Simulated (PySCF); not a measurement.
# Geometry relaxation, with input and output: C$_{2}$H$_{4}$Si (part 1 of 2)

System: C$_{2}$H$_{4}$Si.
Method: RKS PBE0-D4/def2-TZVP, density fitting (PySCF 2.14.0).

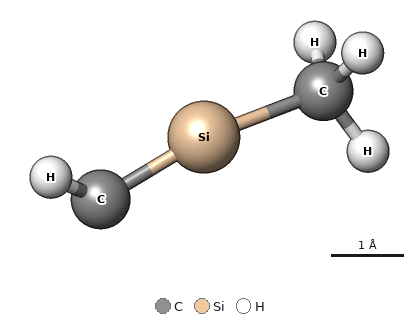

Fig. 1: The structure as given in the input (ball-and-stick view, seen at a tilt).

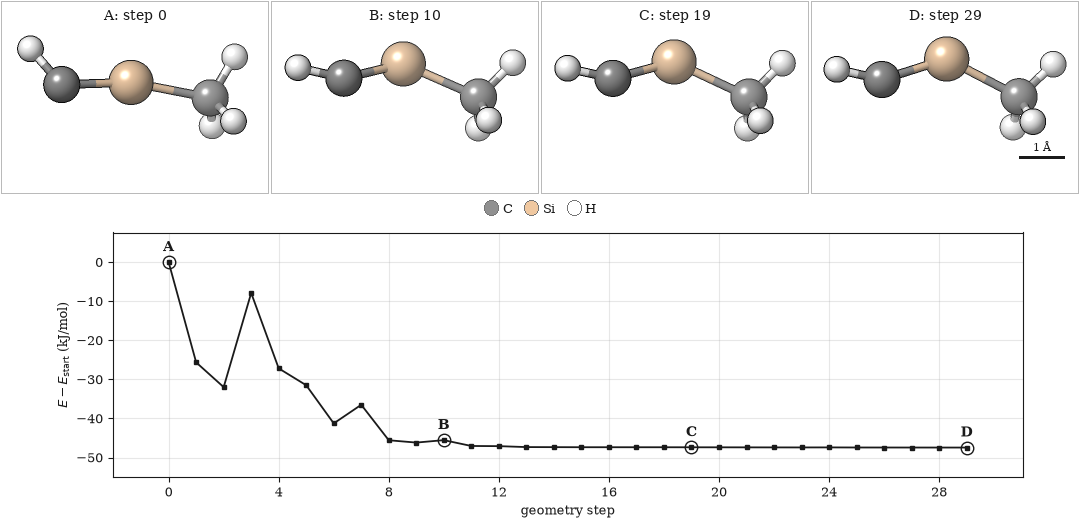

Fig. 2: Frames of the relaxation (ball-and-stick view, seen at a tilt) above the curves, on which the letters mark them (the first geometry is step 0 here and step 1 in the log).

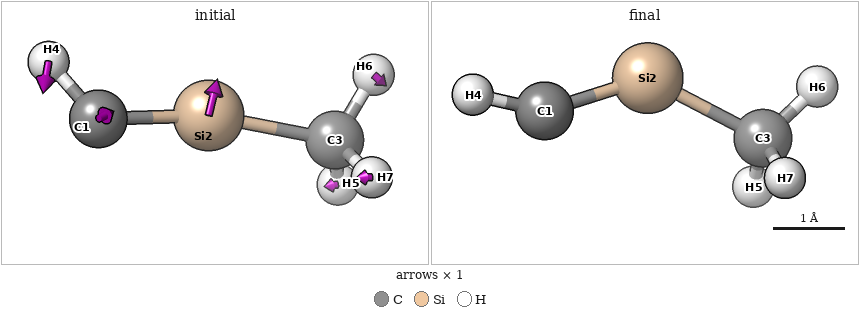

Fig. 3: Before (left) and after (right) the relaxation, at one scale (ball-and-stick view, seen at a tilt). The pink arrows give the displacements, at true length. Si2 moves most after the best rigid fit: 0.56 Å. By element the largest moves are Si 0.56 Å, H 0.52 Å, C 0.36 Å. Among the contacts that change: C1–Si2 1.698 → 1.627 Å, Si2–C3 1.887 → 1.872 Å, C1–H4 1.084 → 1.077 Å. Among the angles that change: Si2–C1–H4 120.3° → 150.7°, C1–Si2–C3 165.9° → 135.8°, Si2–C3–H5 111.5° → 109.1°. The energy falls by 47.4 kJ/mol in 29 geometry steps. The largest force component goes from 1.8 to 0.006 eV/Å. (Atoms are counted from 1 in the order of the input.)

The input that produced these results follows, with the program's output.

**The input**
```python
import json, numpy as np
from pyscf import gto, scf, dft, mp, cc
EV, BOHR = 27.211386245988, 0.529177210903
mol = gto.M(atom="""
C -1.562850 -1.596690 -0.726650
Si -0.527630 -0.385280 -0.140720
C 0.941020 0.728320 0.265770
H -2.609210 -1.606750 -0.442500
H 1.076840 1.505400 -0.492010
H 0.823050 1.219790 1.234690
H 1.858780 0.135220 0.301420
""", basis="def2-tzvp", charge=0, spin=0, max_memory=4335, verbose=0)
def mean_field(mol, dm=None):
    mf = dft.RKS(mol, xc="pbe0").density_fit()
    mf.conv_tol = 1e-9; mf.grids.level = 4
    mf.kernel(dm0=dm)
    if not mf.converged: mf = mf.newton().run(mf.mo_coeff, mf.mo_occ)
    assert mf.converged
    return mf
def d4(mol):
    from pyscf.dispersion.dftd4 import DFTD4Dispersion
    real = gto.M(atom=[(mol.atom_pure_symbol(i), mol.atom_coord(i)) for i in range(7)], unit='B', charge=mol.charge, spin=None, basis='def2-svp', verbose=0)
    r = DFTD4Dispersion(real, xc="pbe0", atm=True).get_dispersion(grad=True); return r["energy"], r["gradient"]
def energy_and_gradient(mol, dm=None):
    mf = mean_field(mol, dm); e, g = d4(mol)
    return mf, (mf.e_tot + e) * EV, (mf.nuc_grad_method().kernel()[:7] + g) * EV / BOHR
out = {}
# rational-function steps on a BFGS-updated Hessian; the first Hessian (eV/A^2) comes from GFN2-xTB
H = np.load("h0.npy"); x = mol.atom_coords(unit="A").ravel(); dm = old = None; trust = 0.2; steps = []
for it in range(90):
    mol.set_geom_(x.reshape(-1, 3), unit="A"); mf, e, g = energy_and_gradient(mol, dm); g = g.ravel(); dm = mf.make_rdm1()
    print(f"relax step {it + 1}: E = {e:.6f} eV, largest force component {abs(g).max():.4f} eV/A", flush=True); steps.append([e, x.reshape(-1, 3).tolist(), (-g).reshape(-1, 3).tolist()])
    if abs(g).max() < 0.008: out['converged'] = True; break
    if old is not None:
        s, z = x - old[0], g - old[1]
        if s @ z > 1e-8: H = H + np.outer(z, z) / (s @ z) - np.outer(H @ s, H @ s) / (s @ H @ s)
        trust = max(0.03, trust / 2) if e > old[2] + 1e-4 else min(0.35, trust * 1.3)
    w, V = np.linalg.eigh(H); w = np.maximum(abs(w), 0.08); f = V.T @ g; M = np.diag(np.append(w, 0.0)); M[-1, :-1] = M[:-1, -1] = f
    dx = V @ (-f / (w - np.linalg.eigvalsh(M)[0])); big = np.linalg.norm(dx.reshape(-1, 3), axis=1).max(); dx *= min(1, trust / big)
    old = (x, g, e); x = x + dx
out.update(energy=e, forces=steps[-1][2], positions=steps[-1][1], steps=steps)
out['s2'] = mf.spin_square()[0]; out['nelec'] = mol.nelec
print(f"Total energy {out['energy']:.6f} eV, <S^2> {out['s2']:.4f}")
json.dump(out, open("out.json", "w"), default=float)
```

Run as:
```bash
OMP_NUM_THREADS=2 python run.py
```

**What the program printed**
```
relax step 1: E = -10007.512695 eV, largest force component 1.8336 eV/A
relax step 2: E = -10007.778477 eV, largest force component 1.1383 eV/A
relax step 3: E = -10007.844117 eV, largest force component 1.7727 eV/A
relax step 4: E = -10007.594497 eV, largest force component 4.5828 eV/A
relax step 5: E = -10007.794377 eV, largest force component 2.6035 eV/A
relax step 6: E = -10007.839146 eV, largest force component 1.3341 eV/A
relax step 7: E = -10007.940319 eV, largest force component 0.8421 eV/A
relax step 8: E = -10007.890924 eV, largest force component 2.0306 eV/A
relax step 9: E = -10007.985022 eV, largest force component 0.3078 eV/A
relax step 10: E = -10007.991193 eV, largest force component 0.2652 eV/A
relax step 11: E = -10007.984722 eV, largest force component 0.6697 eV/A
relax step 12: E = -10008.000209 eV, largest force component 0.2867 eV/A
relax step 13: E = -10008.000658 eV, largest force component 0.2192 eV/A
relax step 14: E = -10008.003136 eV, largest force component 0.0953 eV/A
relax step 15: E = -10008.003316 eV, largest force component 0.0560 eV/A
relax step 16: E = -10008.003514 eV, largest force component 0.0090 eV/A
relax step 17: E = -10008.003535 eV, largest force component 0.0225 eV/A
relax step 18: E = -10008.003565 eV, largest force component 0.0154 eV/A
relax step 19: E = -10008.003593 eV, largest force component 0.0139 eV/A
relax step 20: E = -10008.003675 eV, largest force component 0.0339 eV/A
relax step 21: E = -10008.003768 eV, largest force component 0.0349 eV/A
relax step 22: E = -10008.003874 eV, largest force component 0.0249 eV/A
relax step 23: E = -10008.003979 eV, largest force component 0.0164 eV/A
relax step 24: E = -10008.004071 eV, largest force component 0.0222 eV/A
relax step 25: E = -10008.003994 eV, largest force component 0.0580 eV/A
relax step 26: E = -10008.004215 eV, largest force component 0.0188 eV/A
relax step 27: E = -10008.004261 eV, largest force component 0.0134 eV/A
relax step 28: E = -10008.004326 eV, largest force component 0.0080 eV/A
relax step 29: E = -10008.004364 eV, largest force component 0.0208 eV/A
relax step 30: E = -10008.004397 eV, largest force component 0.0060 eV/A
Total energy -10008.004397 eV, <S^2> 0.0000
```

**Trajectory as extended XYZ (Å, eV, eV/Å), 29 of the 30 frames kept, from step=1 to step=30**
```
7
Properties=species:S:1:pos:R:3:forces:R:3 step=1 energy=-10007.51269
C    -1.5629   -1.5967   -0.7267    1.7317   1.8336   0.8596
Si   -0.5276   -0.3853   -0.1407   -1.4898  -0.8460  -0.1798
C     0.9410    0.7283    0.2658    0.3719  -0.3037  -0.4705
H    -2.6092   -1.6067   -0.4425   -0.2156  -0.3528  -0.2056
H     1.0768    1.5054   -0.4920   -0.1269  -0.1013  -0.0150
H     0.8230    1.2198    1.2347   -0.2756  -0.2137  -0.0188
H     1.8588    0.1352    0.3014    0.0045  -0.0163   0.0299
7
Properties=species:S:1:pos:R:3:forces:R:3 step=2 energy=-10007.77848
C    -1.5190   -1.5106   -0.6641   -0.2424   1.1383   0.8476
Si   -0.6224   -0.2549   -0.0223   -0.7869  -0.7546  -0.3385
C     0.9541    0.7301    0.2592    0.0345  -0.2648  -0.0926
H    -2.6053   -1.7518   -0.5559    1.1381  -0.0255  -0.3024
H     1.0857    1.4846   -0.5168   -0.0615  -0.0014  -0.0264
H     0.8795    1.2278    1.2307   -0.0444  -0.0677  -0.0915
H     1.8276    0.0746    0.2690   -0.0374  -0.0241   0.0041
7
Properties=species:S:1:pos:R:3:forces:R:3 step=3 energy=-10007.84412
C    -1.6313   -1.2789   -0.6279   -1.7727  -0.9323   0.4733
Si   -0.6989   -0.1525    0.0761    0.7494   0.3961   0.2075
C     1.0105    0.6657    0.2102   -0.4558  -0.1474   0.0805
H    -2.6385   -1.7704   -0.4393    1.5529   0.6739  -0.5874
H     1.1303    1.3974   -0.5895    0.0207   0.0027   0.0083
H     0.9874    1.1888    1.1736    0.1755  -0.0212  -0.1693
H     1.8401   -0.0495    0.1974   -0.2701   0.0282  -0.0129
7
Properties=species:S:1:pos:R:3:forces:R:3 step=4 energy=-10007.59450
C    -1.5770   -1.3198   -0.2968   -4.5828  -3.1988  -2.2082
Si   -0.7478   -0.0763    0.1513    2.6802   2.8197   0.6432
C     1.0207    0.6272    0.1697   -0.8369  -0.0078   0.6582
H    -2.6385   -1.6247   -0.6813    2.4074   0.3272   1.0927
H     1.1225    1.3589   -0.6319    0.0332  -0.0904  -0.0198
H     1.0002    1.1525    1.1292    0.5446   0.1542  -0.0890
H     1.8195   -0.1172    0.1603   -0.2458  -0.0041  -0.0773
7
Properties=species:S:1:pos:R:3:forces:R:3 step=5 energy=-10007.79438
C    -1.5892   -1.3626   -0.3937    1.4893  -0.0622  -0.0635
Si   -0.7196   -0.1170    0.0948    1.1130   1.1041   0.2502
C     0.9863    0.6370    0.1732   -0.1729   0.0174   0.4254
H    -2.5733   -1.5739   -0.5339   -2.6035  -1.1004  -0.4127
H     1.1080    1.3670   -0.6268    0.0392  -0.0529  -0.0366
H     1.0054    1.1614    1.1333    0.2744   0.0597  -0.0942
H     1.7820   -0.1116    0.1532   -0.1395   0.0343  -0.0688
7
Properties=species:S:1:pos:R:3:forces:R:3 step=6 energy=-10007.83915
C    -1.5989   -1.3788   -0.4825   -0.2807   0.9316   0.4835
Si   -0.7435   -0.0566    0.0795   -0.9164  -0.9902  -0.3231
C     0.9676    0.6992    0.2394    1.0420  -0.3807   0.1343
H    -2.6442   -1.7776   -0.5758    1.3341   0.4253   0.0753
H     1.1509    1.3909   -0.5946   -0.1495  -0.1259   0.1586
H     1.1488    1.2592    1.1935   -0.3669  -0.6427  -0.7529
H     1.7187   -0.1355    0.1411   -0.6626   0.7827   0.2243
7
Properties=species:S:1:pos:R:3:forces:R:3 step=7 energy=-10007.94032
C    -1.5708   -1.3519   -0.5013   -0.5778   0.0846   0.0515
Si   -0.6985   -0.0913    0.0583   -0.5720  -0.3906  -0.1366
C     0.9760    0.6721    0.2362   -0.2151   0.2741  -0.4593
H    -2.5878   -1.7604   -0.6223    0.8421   0.2002   0.0603
H     1.1346    1.3732   -0.5865    0.0420  -0.0380   0.0393
H     0.9844    1.2172    1.1614    0.0789   0.3624   0.4995
H     1.7612   -0.0581    0.2542    0.4018  -0.4923  -0.0545
7
Properties=species:S:1:pos:R:3:forces:R:3 step=8 energy=-10007.89092
C    -1.7216   -1.1760   -0.4010   -0.0827  -0.6207  -0.3789
Si   -0.7949    0.0019    0.1328    2.0306   1.4142   0.4168
C     1.0501    0.5837    0.1765   -0.4865  -0.3902   0.3499
H    -2.6957   -1.5478   -0.5221   -0.9558  -0.5624  -0.1573
H     1.2573    1.2485   -0.6656   -0.0907  -0.1428  -0.0053
H     1.1492    1.1694    1.1029    0.1693  -0.2346  -0.2469
H     1.7548   -0.2773    0.1768   -0.5836   0.5367   0.0218
7
Properties=species:S:1:pos:R:3:forces:R:3 step=9 energy=-10007.98502
C    -1.6463   -1.2383   -0.4915   -0.3078  -0.1811  -0.0643
Si   -0.7427   -0.0378    0.1064    0.1786   0.2240   0.1370
C     1.0011    0.6300    0.2268    0.0380  -0.0032   0.1171
H    -2.6314   -1.6720   -0.6019    0.2044  -0.0024  -0.0333
H     1.1819    1.3051   -0.6107    0.0184  -0.0025  -0.0055
H     1.0995    1.1952    1.1599    0.0188  -0.0905  -0.1471
H     1.7376   -0.1790    0.2115   -0.1501   0.0560  -0.0038
7
Properties=species:S:1:pos:R:3:forces:R:3 step=10 energy=-10007.99119
C    -1.6094   -1.2547   -0.4963   -0.2478  -0.0740  -0.0118
Si   -0.7534   -0.0208    0.1192   -0.1112   0.0452   0.0202
C     0.9800    0.6485    0.2338    0.2652   0.0272  -0.0789
H    -2.5791   -1.7209   -0.6247    0.2413   0.0335  -0.0127
H     1.1916    1.2968   -0.6249   -0.0551  -0.1335   0.1306
H     1.0774    1.2399    1.1475    0.0480  -0.0726  -0.0648
H     1.6953   -0.1831    0.2495   -0.1406   0.1743   0.0177
```

Timing: the PBE0-D4/def2-TZVP relaxation behind this (7 atoms in its input) needed 3.8 min (wall time) on 2 threads of Intel Xeon Platinum 8488C. The host was shared with other jobs, which can slow a run.
